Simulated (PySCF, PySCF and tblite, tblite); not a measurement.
# C₈H₁₂O: conformers and averaged spectra

Aim: find the conformers of C₈H₁₂O (`CC(C)[C@@H]1C=CC(=O)C1`), weigh them, and average their properties.

Computed with tblite 0.8.0 (tight binding) and PySCF 2.14.0 (DFT, with response routines of our own); each step states its level. Atoms count from 0 throughout.

## Step 1: The starting structure

21 atoms, charge 0, multiplicity 1; geometry from: MMFF94s geometry.

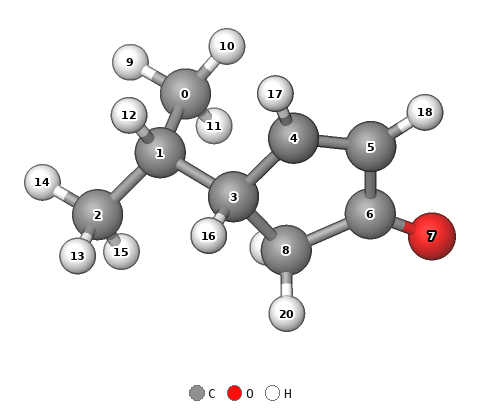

The starting geometry (carbon grey, oxygen red, hydrogen white), atoms numbered.

## Step 2: GFN2-xTB relaxation, conformer 1

The job: settings as JSON, then the geometry in Å.

```
{"job": {"xc": "GFN2-xTB", "basis": "xTB", "kind": "relax"}, "charge": 0, "multiplicity": 1}
C     -1.002600     1.540000    -0.119100
C     -1.064900     0.149200     0.498900
C     -2.193600    -0.668700    -0.108900
C      0.274900    -0.626700     0.426800
C      1.406200     0.074000     1.138100
C      2.473300     0.309400     0.366700
C      2.167200    -0.244400    -0.954900
O      2.949000    -0.186300    -1.888000
C      0.814900    -0.892600    -0.981300
H     -1.975300     2.052800     0.020600
H     -0.247700     2.164300     0.351000
H     -0.811500     1.501600    -1.190900
H     -1.309000     0.281000     1.581900
H     -2.268800    -1.656500     0.346300
H     -3.165200    -0.150400     0.044500
H     -2.070500    -0.799000    -1.177800
H      0.131700    -1.599000     0.937300
H      1.347300     0.361900     2.172500
H      3.404700     0.797200     0.625500
H      0.211600    -0.435800    -1.766300
H      0.919300    -1.955200    -1.166600
```

On the command line:

```console
> OMP_NUM_THREADS=1 python ens_run.py task.json out
```

This one command runs the whole study; its stages follow in the order run.

The log of the run:

```text
step      E/eV     max force
  0    -742.68550    2.154
  1    -742.74444    2.052
  2    -742.77921    0.574
  3    -742.79570    0.408
  4    -742.80653    0.230
  5    -742.80947    0.123
  6    -742.81122    0.107
  7    -742.81282    0.107
  8    -742.81446    0.106
  9    -742.81597    0.087
 10    -742.81672    0.066
 11    -742.81714    0.057
 12    -742.81758    0.055
 13    -742.81823    0.076
 14    -742.81902    0.083
 15    -742.81975    0.069
 16    -742.82023    0.047
 17    -742.82054    0.038
 18    -742.82054    0.038
 19    -742.82067    0.033
 20    -742.82092    0.045
 21    -742.82102    0.038
 22    -742.82119    0.048
 23    -742.82135    0.049
 24    -742.82144    0.030
 25    -742.82159    0.038
 26    -742.82174    0.043
 27    -742.82183    0.031
 28    -742.82191    0.019
 29    -742.82199    0.037
 30    -742.82208    0.039
 31    -742.82216    0.023
 32    -742.82223    0.019
 33    -742.82228    0.028
 34    -742.82236    0.039
 35    -742.82244    0.036
 36    -742.82252    0.019
 37    -742.82257    0.015
 38    -742.82260    0.017
 39    -742.82264    0.019
 40    -742.82267    0.016
 41    -742.82269    0.009
 42    -742.82271    0.009
 43    -742.82272    0.010
 44    -742.82273    0.013
 45    -742.82275    0.012
 46    -742.82276    0.009
 47    -742.82277    0.008
 48    -742.82278    0.008
 49    -742.82279    0.012
 50    -742.82281    0.013
 51    -742.82282    0.009
 52    -742.82283    0.009
 53    -742.82284    0.009
 54    -742.82285    0.008
 55    -742.82287    0.009
 56    -742.82288    0.009
 57    -742.82288    0.006
 58    -742.82289    0.004
 59    -742.82289    0.004
 60    -742.82290    0.006
 61    -742.82290    0.007
 62    -742.82290    0.004
 63    -742.82291    0.002
```

Gain 0.137 eV; displacement 0.05 Å root mean square.

GFN2-xTB relaxation, conformer 2:

The job: settings as JSON, then the geometry in Å.

```
{"job": {"xc": "GFN2-xTB", "basis": "xTB", "kind": "relax"}, "charge": 0, "multiplicity": 1}
C     -2.123400    -0.983200    -0.074500
C     -1.156800     0.201000    -0.154400
C     -1.014500     0.834300     1.245600
C      0.197500    -0.228700    -0.778700
C      1.028700    -1.143500     0.107200
C      2.230100    -0.665200     0.416400
C      2.345200     0.642300    -0.248500
O      3.332400     1.361800    -0.130200
C      1.136800     0.943900    -1.072000
H     -3.120500    -0.642700     0.271900
H     -2.266300    -1.440100    -1.061300
H     -1.791600    -1.757900     0.621200
H     -1.603000     0.946700    -0.803200
H     -0.354600     1.705500     1.223900
H     -2.005400     1.192800     1.595400
H     -0.643700     0.129900     1.995800
H     -0.010900    -0.753200    -1.710900
H      0.670700    -2.111600     0.439600
H      3.008000    -1.100700     1.029000
H      0.719700     1.918900    -0.786600
H      1.412700     0.966700    -2.126100
```

The log of the run:

```text
step      E/eV     max force
  0    -742.66347    2.733
  1    -742.71710    2.817
  2    -742.76902    0.473
  3    -742.78661    0.463
  4    -742.80017    0.215
  5    -742.80351    0.185
  6    -742.80604    0.136
  7    -742.80770    0.121
  8    -742.80977    0.094
  9    -742.81109    0.095
 10    -742.81191    0.053
 11    -742.81236    0.050
 12    -742.81286    0.053
 13    -742.81361    0.092
 14    -742.81465    0.107
 15    -742.81564    0.078
 16    -742.81630    0.063
 17    -742.81672    0.050
 18    -742.81705    0.049
 19    -742.81735    0.047
 20    -742.81758    0.037
 21    -742.81758    0.037
 22    -742.81768    0.031
 23    -742.81789    0.049
 24    -742.81796    0.040
 25    -742.81806    0.044
 26    -742.81835    0.043
 27    -742.81847    0.041
 28    -742.81867    0.025
 29    -742.81879    0.031
 30    -742.81888    0.023
 31    -742.81898    0.024
 32    -742.81909    0.030
 33    -742.81921    0.030
 34    -742.81934    0.033
 35    -742.81950    0.037
 36    -742.81965    0.027
 37    -742.81978    0.029
 38    -742.81990    0.027
 39    -742.82003    0.027
 40    -742.82015    0.029
 41    -742.82025    0.020
 42    -742.82033    0.020
 43    -742.82040    0.023
 44    -742.82047    0.019
 45    -742.82054    0.019
 46    -742.82060    0.018
 47    -742.82068    0.022
 48    -742.82078    0.029
 49    -742.82090    0.027
 50    -742.82102    0.026
 51    -742.82111    0.025
 52    -742.82118    0.024
 53    -742.82125    0.021
 54    -742.82131    0.018
 55    -742.82138    0.022
 56    -742.82146    0.026
 57    -742.82156    0.026
 58    -742.82165    0.022
 59    -742.82173    0.018
 60    -742.82179    0.020
 61    -742.82185    0.021
 62    -742.82192    0.019
 63    -742.82200    0.018
 64    -742.82206    0.018
 65    -742.82213    0.021
 66    -742.82217    0.016
 67    -742.82221    0.010
 68    -742.82223    0.009
 69    -742.82226    0.014
 70    -742.82229    0.013
 71    -742.82231    0.011
 72    -742.82232    0.008
 73    -742.82233    0.006
 74    -742.82234    0.007
 75    -742.82235    0.007
 76    -742.82235    0.007
 77    -742.82236    0.007
 78    -742.82237    0.009
 79    -742.82239    0.008
 80    -742.82240    0.009
 81    -742.82241    0.008
 82    -742.82242    0.009
 83    -742.82243    0.008
 84    -742.82244    0.008
 85    -742.82245    0.007
 86    -742.82246    0.007
 87    -742.82247    0.010
 88    -742.82248    0.008
 89    -742.82249    0.009
 90    -742.82250    0.006
 91    -742.82251    0.007
 92    -742.82251    0.006
 93    -742.82252    0.006
 94    -742.82253    0.008
 95    -742.82253    0.007
 96    -742.82253    0.004
```

Relaxing gained 0.159 eV and moved the atoms by 0.10 Å on average (rms).

## Step 3: GFN2-xTB relaxation, conformer 3

The job: settings as JSON, then the geometry in Å.

```
{"job": {"xc": "GFN2-xTB", "basis": "xTB", "kind": "relax"}, "charge": 0, "multiplicity": 1}
C      1.656700    -0.688600     1.287500
C      0.971300     0.267600     0.276800
C      2.007400     0.632100    -0.791700
C     -0.304000    -0.365600    -0.320300
C     -1.017500     0.495500    -1.308000
C     -2.307100     0.737100    -1.052900
C     -2.594000     0.037400     0.197200
O     -3.695600     0.038900     0.720600
C     -1.377200    -0.661600     0.749700
H      0.987100    -0.918100     2.136300
H      1.926200    -1.632000     0.808000
H      2.553100    -0.237000     1.702500
H      0.700100     1.184900     0.830900
H      2.924600     1.016900    -0.346100
H      2.255000    -0.223500    -1.408500
H      1.613800     1.422600    -1.441600
H     -0.030000    -1.310800    -0.805400
H     -0.531800     0.866800    -2.208000
H     -3.023800     1.308700    -1.604300
H     -1.144600    -0.229600     1.734400
H     -1.578700    -1.725000     0.842100
```

The log of the run:

```text
step      E/eV     max force
  0    -742.65168    2.230
  1    -742.72071    2.242
  2    -742.76123    0.715
  3    -742.78567    0.482
  4    -742.79634    0.259
  5    -742.79915    0.170
  6    -742.80101    0.125
  7    -742.80278    0.083
  8    -742.80384    0.091
  9    -742.80555    0.098
 10    -742.80635    0.062
 11    -742.80674    0.046
 12    -742.80700    0.039
 13    -742.80700    0.039
 14    -742.80715    0.035
 15    -742.80749    0.046
 16    -742.80763    0.041
 17    -742.80792    0.061
 18    -742.80805    0.042
 19    -742.80813    0.026
 20    -742.80823    0.042
 21    -742.80837    0.052
 22    -742.80847    0.040
 23    -742.80855    0.024
 24    -742.80862    0.036
 25    -742.80868    0.042
 26    -742.80873    0.023
 27    -742.80877    0.012
 28    -742.80881    0.028
 29    -742.80887    0.048
 30    -742.80894    0.050
 31    -742.80902    0.029
 32    -742.80910    0.024
 33    -742.80917    0.036
 34    -742.80926    0.056
 35    -742.80937    0.058
 36    -742.80949    0.038
 37    -742.80958    0.017
 38    -742.80964    0.020
 39    -742.80968    0.021
 40    -742.80972    0.015
 41    -742.80976    0.015
 42    -742.80980    0.020
 43    -742.80985    0.020
 44    -742.80990    0.019
 45    -742.80995    0.021
 46    -742.81000    0.022
 47    -742.81008    0.027
 48    -742.81015    0.024
 49    -742.81020    0.014
 50    -742.81023    0.015
 51    -742.81026    0.015
 52    -742.81027    0.010
 53    -742.81029    0.007
 54    -742.81030    0.013
 55    -742.81032    0.019
 56    -742.81034    0.019
 57    -742.81037    0.013
 58    -742.81039    0.011
 59    -742.81042    0.016
 60    -742.81045    0.019
 61    -742.81047    0.013
 62    -742.81049    0.013
 63    -742.81050    0.009
 64    -742.81051    0.012
 65    -742.81052    0.009
 66    -742.81052    0.005
 67    -742.81053    0.004
 68    -742.81053    0.007
 69    -742.81054    0.009
 70    -742.81054    0.007
 71    -742.81055    0.007
 72    -742.81056    0.008
 73    -742.81057    0.008
 74    -742.81058    0.009
 75    -742.81059    0.006
 76    -742.81060    0.006
 77    -742.81060    0.005
 78    -742.81061    0.006
 79    -742.81062    0.006
 80    -742.81062    0.004
 81    -742.81062    0.004
 82    -742.81062    0.004
 83    -742.81063    0.004
 84    -742.81063    0.005
 85    -742.81063    0.006
 86    -742.81064    0.005
 87    -742.81064    0.004
 88    -742.81064    0.004
 89    -742.81065    0.003
```

The energy fell by 0.159 eV, and the atoms moved 0.07 Å (root mean square).

## Step 4: Shieldings, conformer 1: PBE0/pcSseg-1

The job: settings as JSON, then the geometry in Å.

```
{"job": {"xc": "PBE0", "basis": "pcSseg-1", "kind": "nmr", "pop": true}, "charge": 0, "multiplicity": 1}
C     -0.975999     1.523527    -0.098023
C     -1.070717     0.132377     0.524178
C     -2.200414    -0.672938    -0.113147
C      0.266588    -0.634859     0.444927
C      1.371281     0.107313     1.132068
C      2.426277     0.324186     0.349840
C      2.201598    -0.242781    -0.986207
O      2.958135    -0.227823    -1.926465
C      0.816711    -0.871134    -0.966625
H     -1.908637     2.061720     0.055137
H     -0.170179     2.094515     0.357256
H     -0.792062     1.468429    -1.167775
H     -1.299900     0.255453     1.589627
H     -2.286799    -1.652110     0.352727
H     -3.146901    -0.151687     0.010116
H     -2.027292    -0.813938    -1.177020
H      0.114435    -1.592382     0.957401
H      1.270121     0.417724     2.159343
H      3.336280     0.833759     0.611573
H      0.207441    -0.411846    -1.742876
H      0.901115    -1.930562    -1.209710
```

The log of the run:

```text
coarse grid: 17216 points
cycle   1  E = -386.5720969742  dE =  1.314e+00  |g| = 8.255e-01  |ddm| = 4.074e+00
cycle   2  E = -386.1997055871  dE =  3.724e-01  |g| = 1.600e+00  |ddm| = 2.936e+00
cycle   3  E = -386.7061999767  dE = -5.065e-01  |g| = 2.320e-01  |ddm| = 2.296e+00
cycle   4  E = -386.7185301032  dE = -1.233e-02  |g| = 6.093e-02  |ddm| = 2.650e-01
cycle   5  E = -386.7193112197  dE = -7.811e-04  |g| = 2.054e-02  |ddm| = 7.477e-02
cycle   6  E = -386.7194015629  dE = -9.034e-05  |g| = 7.589e-03  |ddm| = 2.327e-02
cycle   7  E = -386.7194154567  dE = -1.389e-05  |g| = 1.897e-03  |ddm| = 8.350e-03
cycle   8  E = -386.7194161872  dE = -7.305e-07  |g| = 5.977e-04  |ddm| = 2.419e-03
final grid: 165336 points
cycle   9  E = -386.7860653308  dE = -5.361e-05  |g| = 1.353e-02  |ddm| = 5.013e-02
cycle  10  E = -386.7859756813  dE =  8.965e-05  |g| = 2.523e-02  |ddm| = 3.366e-02
cycle  11  E = -386.7861032491  dE = -1.276e-04  |g| = 3.232e-03  |ddm| = 2.518e-02
cycle  12  E = -386.7861054313  dE = -2.182e-06  |g| = 3.012e-04  |ddm| = 3.088e-03
cycle  13  E = -386.7861054492  dE = -1.792e-08  |g| = 1.294e-04  |ddm| = 5.064e-04
cycle  14  E = -386.7861054530  dE = -3.799e-09  |g| = 3.799e-05  |ddm| = 1.564e-04
cycle  15  E = -386.7861054534  dE = -3.134e-10  |g| = 1.325e-05  |ddm| = 4.407e-05
converged SCF energy = -386.7861054534

GIAO shielding tensors (ppm)
atom      isotropic    diamagn.    paramagn.     s11        s22        s33       span
  0 C      170.556     248.612     -78.056    158.055    164.357    189.255     31.201
  1 C      152.746     246.766     -94.020    146.809    150.354    161.075     14.267
  2 C      163.171     246.980     -83.808    146.252    155.720    187.541     41.289
  3 C      136.242     248.318    -112.076    120.952    136.228    151.545     30.593
  4 C        8.366     255.606    -247.241   -120.693      1.820    143.970    264.663
  5 C       45.166     255.276    -210.109    -55.321     52.484    138.336    193.657
  6 C      -24.504     249.400    -273.904   -103.279    -31.655     61.421    164.699
  7 O     -296.215     394.921    -691.136   -874.042   -368.226    353.623   1227.664
  8 C      150.701     251.465    -100.764    138.424    142.036    171.644     33.221
  9 H       30.945      30.182       0.763     26.571     28.183     38.081     11.510
 10 H       30.918      31.284      -0.365     25.311     30.583     36.862     11.551
 11 H       31.230      31.561      -0.331     27.065     30.577     36.047      8.982
 12 H       29.868      33.158      -3.289     26.510     27.481     35.614      9.105
 13 H       30.615      30.187       0.428     26.439     27.884     37.521     11.082
 14 H       30.545      29.339       1.206     26.099     27.976     37.560     11.461
 15 H       30.867      30.739       0.128     26.565     30.405     35.631      9.067
 16 H       28.749      33.006      -4.258     25.520     26.782     33.944      8.425
 17 H       23.938      32.249      -8.311     19.220     24.677     27.916      8.696
 18 H       25.438      30.824      -5.386     23.630     24.942     27.743      4.114
 19 H       29.719      32.270      -2.550     25.063     31.516     32.579      7.517
 20 H       29.588      30.468      -0.881     25.044     28.062     35.656     10.612
```

It took 2 min on 1 thread of Intel Xeon at 2.50GHz, shared host; peak memory 0.98 GiB.

In short: HOMO -7.05 eV, LUMO -1.34 eV; dipole 3.98 D.

The fields below are evaluated on a grid from the run's orbitals.

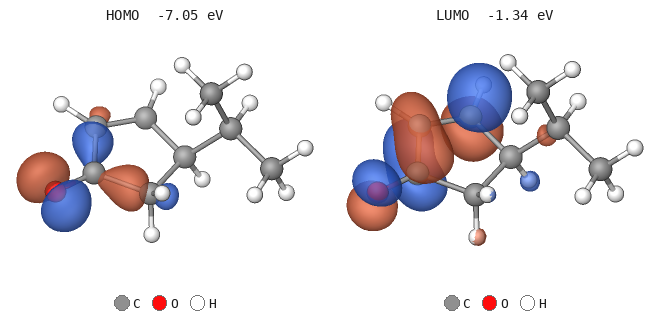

Frontier orbitals at PBE0/pcSseg-1; each surface holds 70 % of the orbital's density, blue and red mark the sign.

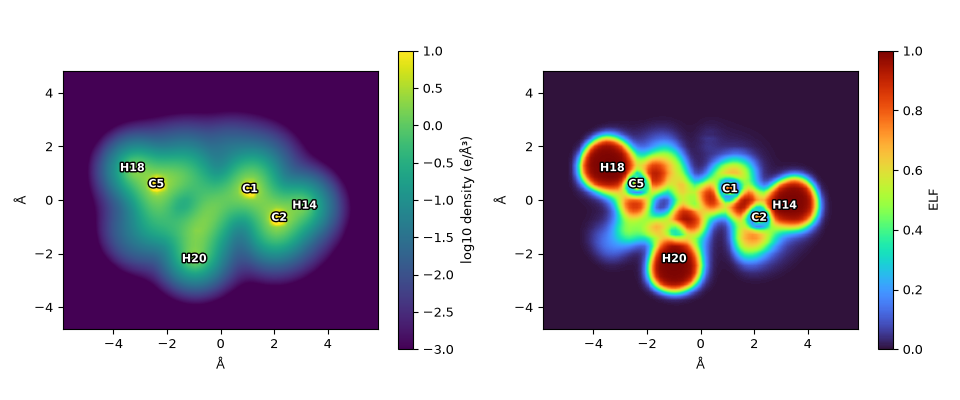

Density (left) and ELF (right) in a plane through or near 6 of the atoms.

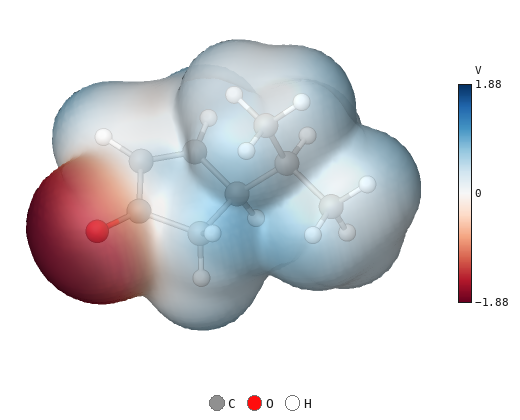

Electrostatic potential on the surface of density 0.002 e/bohr³; red is low, blue high. It runs from -1.88 V near O7 to 1.12 V near H17.

## Step 5: Shieldings, conformer 2: PBE0/pcSseg-1

The job: settings as JSON, then the geometry in Å.

```
{"job": {"xc": "PBE0", "basis": "pcSseg-1", "kind": "nmr", "pop": false}, "charge": 0, "multiplicity": 1}
C     -2.153900    -0.961926    -0.109275
C     -1.155179     0.193030    -0.145837
C     -0.958235     0.766187     1.255375
C      0.185828    -0.253494    -0.770880
C      0.997236    -1.109481     0.151540
C      2.183400    -0.582979     0.448910
C      2.365347     0.702998    -0.235934
O      3.307662     1.452690    -0.153394
C      1.127232     0.915053    -1.093217
H     -3.108947    -0.617027     0.280272
H     -2.318412    -1.365171    -1.106255
H     -1.797605    -1.763352     0.533090
H     -1.566815     0.977191    -0.791786
H     -0.211137     1.555683     1.258244
H     -1.893560     1.180449     1.624796
H     -0.631899    -0.011039     1.942826
H     -0.050524    -0.820850    -1.678096
H      0.618762    -2.049252     0.517701
H      2.934490    -0.999155     1.096300
H      0.687877     1.889357    -0.883460
H      1.429459     0.918032    -2.141393
```

The log of the run:

```text
coarse grid: 17216 points
cycle   1  E = -386.5715382770  dE =  1.312e+00  |g| = 8.242e-01  |ddm| = 4.074e+00
cycle   2  E = -386.2050177723  dE =  3.665e-01  |g| = 1.592e+00  |ddm| = 2.950e+00
cycle   3  E = -386.7051035601  dE = -5.001e-01  |g| = 2.326e-01  |ddm| = 2.307e+00
cycle   4  E = -386.7174804843  dE = -1.238e-02  |g| = 6.023e-02  |ddm| = 2.632e-01
cycle   5  E = -386.7182243189  dE = -7.438e-04  |g| = 2.232e-02  |ddm| = 7.470e-02
cycle   6  E = -386.7183344015  dE = -1.101e-04  |g| = 7.590e-03  |ddm| = 2.465e-02
cycle   7  E = -386.7183484148  dE = -1.401e-05  |g| = 1.695e-03  |ddm| = 8.021e-03
cycle   8  E = -386.7183489802  dE = -5.654e-07  |g| = 5.679e-04  |ddm| = 2.214e-03
final grid: 165336 points
cycle   9  E = -386.7853477266  dE = -5.682e-05  |g| = 1.380e-02  |ddm| = 5.057e-02
cycle  10  E = -386.7852538996  dE =  9.383e-05  |g| = 2.572e-02  |ddm| = 3.438e-02
cycle  11  E = -386.7853874353  dE = -1.335e-04  |g| = 3.333e-03  |ddm| = 2.582e-02
cycle  12  E = -386.7853897656  dE = -2.330e-06  |g| = 2.773e-04  |ddm| = 3.150e-03
cycle  13  E = -386.7853897814  dE = -1.576e-08  |g| = 1.153e-04  |ddm| = 4.678e-04
cycle  14  E = -386.7853897843  dE = -2.915e-09  |g| = 3.542e-05  |ddm| = 1.375e-04
cycle  15  E = -386.7853897846  dE = -2.711e-10  |g| = 8.878e-06  |ddm| = 3.603e-05
converged SCF energy = -386.7853897846

GIAO shielding tensors (ppm)
atom      isotropic    diamagn.    paramagn.     s11        s22        s33       span
  0 C      162.919     247.382     -84.463    142.749    158.304    187.704     44.955
  1 C      151.421     246.499     -95.078    139.381    153.598    161.283     21.902
  2 C      168.334     248.887     -80.553    158.146    163.532    183.324     25.178
  3 C      136.770     248.136    -111.367    126.712    137.290    146.306     19.594
  4 C       13.090     256.457    -243.367   -119.693      2.334    156.630    276.323
  5 C       43.285     254.529    -211.243    -57.524     49.359    138.021    195.544
  6 C      -23.931     250.075    -274.006   -103.782    -31.628     63.617    167.400
  7 O     -294.691     394.590    -689.281   -874.674   -365.809    356.411   1231.085
  8 C      143.198     251.223    -108.025    126.463    137.787    165.343     38.880
  9 H       30.513      29.349       1.164     26.051     28.117     37.371     11.320
 10 H       30.491      30.199       0.292     26.245     27.996     37.232     10.987
 11 H       30.683      31.045      -0.361     26.676     29.455     35.918      9.242
 12 H       30.026      33.092      -3.066     25.837     28.966     35.274      9.438
 13 H       30.942      31.637      -0.695     25.639     30.609     36.580     10.941
 14 H       30.872      30.278       0.594     26.455     28.116     38.044     11.589
 15 H       31.405      31.591      -0.186     27.424     30.561     36.230      8.805
 16 H       28.860      33.241      -4.381     24.378     28.453     33.750      9.372
 17 H       23.838      32.718      -8.880     19.009     23.785     28.719      9.711
 18 H       25.369      31.078      -5.709     23.381     24.956     27.770      4.389
 19 H       29.835      31.731      -1.895     25.724     30.432     33.349      7.625
 20 H       29.207      29.916      -0.709     24.799     27.660     35.162     10.363
```

Wall time 91 s (1 thread of Intel Xeon at 2.50GHz, shared host); peak memory 0.99 GiB.

Key values: HOMO -7.03 eV, LUMO -1.36 eV; dipole 3.94 D.

[end of part 1 of 4]
